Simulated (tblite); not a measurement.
## Molecular dynamics, with input and output: C$_{3}$H$_{7}$ClGe (part 1 of 2)

System: C$_{3}$H$_{7}$ClGe.
Method: IPEA1-xTB, R-SCC (tblite 0.8.0).

The geometry comes from this level: GFN2-xTB.

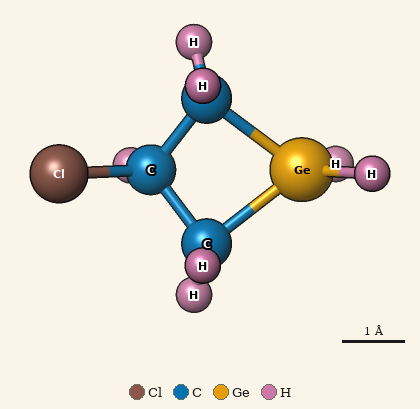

Figure 1. The input geometry (ball-and-stick view, seen at a tilt). Sticks mark near contacts.

## Input file (script.py)
```python
import json
import numpy as np
from ase import Atom, Atoms
from tblite.ase import TBLite
from ase.units import kcal, mol as mol_
from ase.units import Debye
from ase import units
from ase.md.velocitydistribution import MaxwellBoltzmannDistribution, Stationary, ZeroRotation
from ase.md.verlet import VelocityVerlet

atoms = Atoms([
    Atom("Cl", (-2.073320, -0.992020, 1.310870)),
    Atom("C", (-0.623890, -0.773050, 0.286200)),
    Atom("C", (0.574360, -0.192740, 1.038830)),
    Atom("Ge", (1.080250, 0.767460, -0.627470)),
    Atom("C", (-0.824020, 0.238020, -0.843300)),
    Atom("H", (-0.395240, -1.762330, -0.109860)),
    Atom("H", (1.212780, -0.938200, 1.506180)),
    Atom("H", (0.242740, 0.505920, 1.805290)),
    Atom("H", (1.443230, 2.228360, -0.565330)),
    Atom("H", (2.068920, 0.064550, -1.518210)),
    Atom("H", (-1.484750, 1.041450, -0.522370)),
    Atom("H", (-1.221080, -0.187420, -1.760830)),
])
start = atoms.get_positions()

atoms.calc = TBLite(method="IPEA1-xTB", multiplicity=1, verbosity=0)
MaxwellBoltzmannDistribution(atoms, temperature_K=600, rng=np.random.default_rng(627))
Stationary(atoms)
ZeroRotation(atoms)
dyn = VelocityVerlet(atoms, timestep=0.25 * units.fs, trajectory="md.traj", logfile="-", loginterval=12)
dyn.run(240)
print(f"E: {atoms.get_potential_energy() / (kcal / mol_):.6f} kcal/mol")
print(f"Dipole: {np.linalg.norm(atoms.get_dipole_moment()) / Debye:.4f} D")
print("Charges:", np.round(atoms.get_charges(), 4))
print("Final positions (angstrom):")
for a in atoms:
    print(f"{a.symbol:<2} {a.x:12.6f} {a.y:12.6f} {a.z:12.6f}")
json.dump(dict(energy=atoms.get_potential_energy(), forces=atoms.get_forces().tolist(), dipole=atoms.get_dipole_moment().tolist(), charges=atoms.get_charges().tolist(),
               symbols=atoms.get_chemical_symbols(), start=start.tolist(), final=atoms.positions.tolist()), open("results.json", "w"))
```

Run on 1 thread of Arm Neoverse V2, 24 GiB of memory available, shared host.

Command:
```bash
python script.py
```

## Log
```
Time[ps]      Etot[eV]     Epot[eV]     Ekin[eV]    T[K]
0.0000        -482.7705    -483.3170       0.5465   352.3
0.0030        -482.7696    -483.1077       0.3381   217.9
0.0060        -482.7703    -483.1000       0.3297   212.5
0.0090        -482.7700    -483.0112       0.2412   155.5
0.0120        -482.7697    -483.0545       0.2848   183.6
0.0150        -482.7703    -483.1898       0.4194   270.4
0.0180        -482.7696    -483.0527       0.2831   182.5
0.0210        -482.7700    -483.0754       0.3054   196.9
0.0240        -482.7700    -483.0609       0.2910   187.6
0.0270        -482.7697    -483.0232       0.2535   163.4
0.0300        -482.7703    -483.0971       0.3268   210.7
0.0330        -482.7697    -482.9977       0.2280   147.0
0.0360        -482.7701    -483.1352       0.3651   235.4
0.0390        -482.7702    -483.1665       0.3962   255.5
0.0420        -482.7696    -483.0268       0.2572   165.8
0.0450        -482.7703    -483.1240       0.3538   228.1
0.0480        -482.7698    -483.0305       0.2607   168.1
0.0510        -482.7699    -483.0252       0.2553   164.6
0.0540        -482.7701    -483.0820       0.3119   201.1
0.0570        -482.7698    -483.1118       0.3420   220.5
0.0600        -482.7702    -483.1549       0.3847   248.0
E: -11141.815652 kcal/mol
Dipole: 1.5176 D
Charges: [-0.1655  0.0637 -0.0166 -0.3218 -0.025   0.0708  0.0754  0.0761  0.0453
  0.0504  0.0745  0.0726]
Final positions (angstrom):
Cl    -2.016958    -0.915327     1.291008
C     -0.585443    -0.830920     0.226921
C      0.609087    -0.256891     1.022192
Ge     1.046350     0.763326    -0.599473
C     -0.820847     0.171562    -0.882920
H     -0.439703    -1.896420    -0.137792
H      1.127017    -1.037897     1.602215
H      0.187104     0.459692     1.746120
H      1.231676     2.226627    -0.402864
H      2.017840     0.327215    -1.598900
H     -1.478173     0.986834    -0.534450
H     -1.228438    -0.267224    -1.781546
```

## Trajectory as extended XYZ (Å, eV, eV/Å), 21 frames, from step=0 to step=240
```
12
Properties=species:S:1:pos:R:3:forces:R:3 step=0 time_fs=0.0 energy=-483.31698 temperature=352.3
Cl   -2.0733   -0.9920    1.3109    0.7597   0.1525  -0.5236
C    -0.6239   -0.7731    0.2862   -0.1795  -0.1213   0.1046
C     0.5744   -0.1927    1.0388    0.1058   0.0304   0.0176
Ge    1.0802    0.7675   -0.6275    0.0087  -0.0163  -0.0047
C    -0.8240    0.2380   -0.8433    0.0344   0.0586  -0.0825
H    -0.3952   -1.7623   -0.1099   -0.1425  -0.1160   0.0791
H     1.2128   -0.9382    1.5062    0.2577  -0.3571   0.2906
H     0.2427    0.5059    1.8053   -0.0819   0.2989   0.4305
H     1.4432    2.2284   -0.5653    0.0240  -0.3976  -0.1066
H     2.0689    0.0645   -1.5182   -0.1472   0.2758   0.1673
H    -1.4848    1.0414   -0.5224   -0.3722   0.3970   0.0579
H    -1.2211   -0.1874   -1.7608   -0.2671  -0.2050  -0.4301
12
Properties=species:S:1:pos:R:3:forces:R:3 step=12 time_fs=3.0 energy=-483.10768 temperature=217.9
Cl   -2.0679   -0.9891    1.3066    0.5146   0.3437  -0.3017
C    -0.6332   -0.7763    0.2739    0.3447  -1.4474   0.5185
C     0.5955   -0.1766    1.0329    0.1197  -1.5306   1.9262
Ge    1.0739    0.7658   -0.6220    0.6735  -0.0027  -0.7118
C    -0.8192    0.2347   -0.8372   -0.7169   1.4586  -0.2672
H    -0.4739   -1.8421   -0.0932    0.1499   1.8162   0.3931
H     1.2465   -1.0091    1.4974   -0.9028   1.4659  -0.5971
H     0.2709    0.5174    1.8680    0.3183  -0.8466  -0.8531
H     1.4577    2.2192   -0.6932    0.0395  -0.3327   0.1581
H     2.0994    0.0445   -1.5035   -0.5988   0.4435   0.4668
H    -1.5200    1.0761   -0.5482    0.6382  -0.9010  -0.2221
H    -1.1414   -0.1464   -1.7961   -0.5800  -0.4667  -0.5097
12
Properties=species:S:1:pos:R:3:forces:R:3 step=24 time_fs=6.0 energy=-483.09996 temperature=212.5
Cl   -2.0613   -0.9854    1.3016    0.1949   0.4842  -0.0345
C    -0.6404   -0.7874    0.2659    0.3386   1.3671   1.6269
C     0.6166   -0.1705    1.0386   -1.2593  -1.3017   0.1378
Ge    1.0682    0.7641   -0.6172    0.2926   0.2185  -0.5156
C    -0.8189    0.2400   -0.8345   -0.3821  -0.0333  -2.3884
H    -0.5368   -1.7994   -0.0529    0.8434  -0.6833  -0.6433
H     1.2215   -0.9791    1.4496    0.5130  -0.1218   0.1957
H     0.3191    0.4720    1.8744   -0.2234   0.0472   0.0427
H     1.4760    2.1849   -0.8081    0.0902   0.1609   0.3516
H     2.0854    0.0572   -1.4550   -0.0791  -0.1225  -0.0901
H    -1.5145    1.0503   -0.5879   -0.1459  -0.0264   0.1672
H    -1.1065   -0.1399   -1.8606   -0.1829   0.0110   1.1501
12
Properties=species:S:1:pos:R:3:forces:R:3 step=36 time_fs=9.0 energy=-483.01119 temperature=155.5
Cl   -2.0541   -0.9805    1.2966    0.0496   0.4545   0.0776
C    -0.6449   -0.7901    0.2687    0.6766   1.6814   1.3285
C     0.6289   -0.1734    1.0453   -1.8950  -0.9243  -1.0826
Ge    1.0628    0.7627   -0.6130   -0.1610   0.7044  -0.1725
C    -0.8208    0.2455   -0.8470    0.4249  -0.7644  -1.4440
H    -0.5324   -1.7976   -0.0602    0.8160  -0.7097  -0.6118
H     1.2390   -0.9598    1.4170    1.2307  -1.1184   0.5512
H     0.3489    0.4300    1.8855   -0.5534   0.6770   0.7916
H     1.5011    2.1612   -0.8931    0.0286   0.2585   0.4850
H     2.0659    0.0589   -1.4147    0.5000  -0.6742  -0.6262
H    -1.5217    1.0231   -0.6136   -0.7411   0.7463   0.4306
H    -1.0920   -0.1391   -1.8464   -0.3758  -0.3309   0.2726
12
Properties=species:S:1:pos:R:3:forces:R:3 step=48 time_fs=12.0 energy=-483.05451 temperature=183.6
Cl   -2.0468   -0.9745    1.2916    0.0976   0.2548   0.0259
C    -0.6442   -0.7823    0.2804    1.3456  -0.6959  -0.2207
C     0.6290   -0.1839    1.0469   -0.4309  -1.5700   1.3465
Ge    1.0574    0.7620   -0.6092    0.6222   0.4945  -0.7549
C    -0.8211    0.2471   -0.8688   -0.5752   0.5759   0.8731
H    -0.4635   -1.8385   -0.1118    0.0379   1.8163   0.5410
H     1.3364   -1.0069    1.4198   -0.9645   1.1969  -0.4826
H     0.3401    0.4294    1.9429    0.1343  -0.5651  -0.8258
H     1.5280    2.1561   -0.9366   -0.1090  -0.1013   0.5645
H     2.0781    0.0117   -1.4187   -0.2230  -0.1432  -0.0526
H    -1.5744    1.0408   -0.6093    0.6755  -0.6152  -0.1068
H    -1.1111   -0.1677   -1.8135   -0.6106  -0.6476  -0.9076
12
Properties=species:S:1:pos:R:3:forces:R:3 step=60 time_fs=15.0 energy=-483.18977 temperature=270.4
Cl   -2.0392   -0.9679    1.2867    0.1334   0.0367  -0.0232
C    -0.6343   -0.7771    0.2912    1.1855   0.7428  -0.5148
C     0.6251   -0.2046    1.0561   -0.3430  -0.4027   0.5940
Ge    1.0527    0.7620   -0.6062    1.0100  -0.1229  -0.9787
C    -0.8251    0.2509   -0.8867   -0.9310  -0.7652   0.0480
H    -0.3875   -1.7562   -0.1279   -0.2079  -0.0354   0.2027
H     1.3698   -0.9752    1.3913   -0.7543   0.4651  -0.2133
H     0.3368    0.3932    1.9461    0.1066  -0.2546  -0.4374
H     1.5467    2.1453   -0.9330   -0.1053  -0.0938   0.4484
H     2.0736   -0.0485   -1.4290   -0.7206   0.3728   0.3717
H    -1.5825    1.0196   -0.6104    0.4730  -0.3016  -0.1923
H    -1.1736   -0.2397   -1.8326    0.1535   0.3589   0.6949
12
Properties=species:S:1:pos:R:3:forces:R:3 step=72 time_fs=18.0 energy=-483.05268 temperature=182.5
Cl   -2.0313   -0.9613    1.2818    0.1855  -0.1251  -0.0746
C    -0.6165   -0.7662    0.2988    0.3214   1.8630  -0.4790
C     0.6178   -0.2274    1.0682   -1.2567   1.5694  -1.6687
Ge    1.0491    0.7617   -0.6043    0.3886  -0.4474  -0.4442
C    -0.8346    0.2491   -0.9035    0.2850  -2.0211   0.2439
H    -0.3247   -1.6829   -0.1318   -0.1423  -1.9370  -0.4175
H     1.3563   -0.9194    1.3504    1.1939  -1.7857   0.6315
H     0.3385    0.3431    1.9232   -0.3533   0.8622   1.1284
H     1.5574    2.1296   -0.8917    0.0256   0.2933   0.2159
H     2.0141   -0.0817   -1.4127   -0.2649   0.1951   0.0709
H    -1.5601    0.9822   -0.6233   -0.7999   1.0239   0.2365
H    -1.2272   -0.2883   -1.8074    0.4171   0.5093   0.5569
12
Properties=species:S:1:pos:R:3:forces:R:3 step=84 time_fs=21.0 energy=-483.07543 temperature=196.9
Cl   -2.0229   -0.9549    1.2767    0.2149  -0.1958  -0.0968
C    -0.5958   -0.7453    0.3017    0.0077  -1.4829  -1.8551
C     0.6042   -0.2408    1.0719    1.0510   1.2918   0.5171
Ge    1.0459    0.7611   -0.6029   -0.3890   0.0382   0.2415
C    -0.8432    0.2354   -0.9170    0.1129   0.2830   2.4752
H    -0.2841   -1.7333   -0.1539   -0.9698   0.8033   0.7537
H     1.4034   -0.9754    1.3490   -0.9734   0.2119  -0.0103
H     0.3199    0.3460    1.9687    0.2369  -0.2473  -0.3378
H     1.5689    2.1352   -0.8307   -0.0043   0.2124   0.0972
H     1.9353   -0.1014   -1.3932    0.5913  -0.3524  -0.5431
H    -1.5840    1.0092   -0.6236    0.3001  -0.1803  -0.1272
H    -1.2524   -0.3022   -1.7475   -0.1783  -0.3820  -1.1144
12
Properties=species:S:1:pos:R:3:forces:R:3 step=96 time_fs=24.0 energy=-483.06093 temperature=187.6
Cl   -2.0141   -0.9489    1.2714    0.0895  -0.1245  -0.0020
C    -0.5756   -0.7331    0.2925   -1.2394  -1.8599  -1.3192
C     0.5969   -0.2447    1.0779    1.9021   1.0475   0.9704
Ge    1.0424    0.7604   -0.6014   -0.0348   0.0248   0.0188
C    -0.8512    0.2220   -0.9150   -0.4016   0.5693   1.4750
H    -0.3167   -1.7389   -0.1238   -0.5509   0.6495   0.4028
H     1.3850   -1.0274    1.3521   -1.3708   0.8811  -0.1467
H     0.3169    0.3361    1.9955    0.3342  -0.5039  -0.7781
H     1.5793    2.1563   -0.7614   -0.1183  -0.2398  -0.0041
H     1.8986   -0.1434   -1.4127    0.4186   0.0589  -0.2499
H    -1.5899    1.0275   -0.6320    0.6423  -0.7657  -0.2164
H    -1.2825   -0.3344   -1.7593    0.3291   0.2628  -0.1505
12
Properties=species:S:1:pos:R:3:forces:R:3 step=108 time_fs=27.0 energy=-483.02319 temperature=163.4
Cl   -2.0051   -0.9433    1.2661   -0.2151   0.0354   0.2233
C    -0.5644   -0.7323    0.2747   -2.2055   0.3190   0.5258
C     0.6017   -0.2405    1.0888    0.2745   1.4134  -1.7281
Ge    1.0389    0.7598   -0.5998    0.4836  -0.5994  -0.4760
C    -0.8610    0.2118   -0.9028    0.7429  -0.7602  -0.4297
H    -0.3915   -1.7108   -0.0674    0.4546  -1.7648  -0.8107
H     1.2708   -1.0255    1.3490    0.9832  -1.1677   0.5270
H     0.3362    0.2957    1.9732   -0.3588   0.7659   0.8931
H     1.5810    2.1601   -0.6926   -0.0620  -0.2676  -0.1303
H     1.8960   -0.1785   -1.4517   -0.0886   0.7493   0.3593
H    -1.5545    0.9957   -0.6536   -0.7258   0.5816   0.3561
H    -1.2862   -0.3472   -1.7873    0.7170   0.6951   0.6903
12
Properties=species:S:1:pos:R:3:forces:R:3 step=120 time_fs=30.0 energy=-483.09712 temperature=210.7
Cl   -1.9966   -0.9375    1.2613   -0.5190   0.1047   0.4323
C    -0.5679   -0.7331    0.2594   -1.6108  -1.9961   0.9086
C     0.6099   -0.2274    1.0898    0.1941  -0.0232  -0.8603
Ge    1.0359    0.7584   -0.5988    0.3199  -0.7665  -0.4186
C    -0.8659    0.1983   -0.8919    1.1118   0.9589   0.2184
H    -0.4365   -1.7850   -0.0628    0.4696   0.7609  -0.1979
H     1.2137   -1.0943    1.3823    0.4334   0.0923   0.1812
H     0.3329    0.3046    2.0034   -0.1419   0.2390  -0.0998
H     1.5780    2.1439   -0.6343    0.0823   0.0996  -0.1570
H     1.8904   -0.1553   -1.4647    0.0160   0.6227   0.3164
H    -1.5663    0.9980   -0.6501   -0.3506   0.1143   0.2891
H    -1.2370   -0.3107   -1.7729   -0.0046  -0.2065  -0.6125
```

Timing: the tblite run behind this (12 atoms in its input) took 1.7 s of wall time on one thread of Arm Neoverse V2. The machine was shared, so the time is rough.
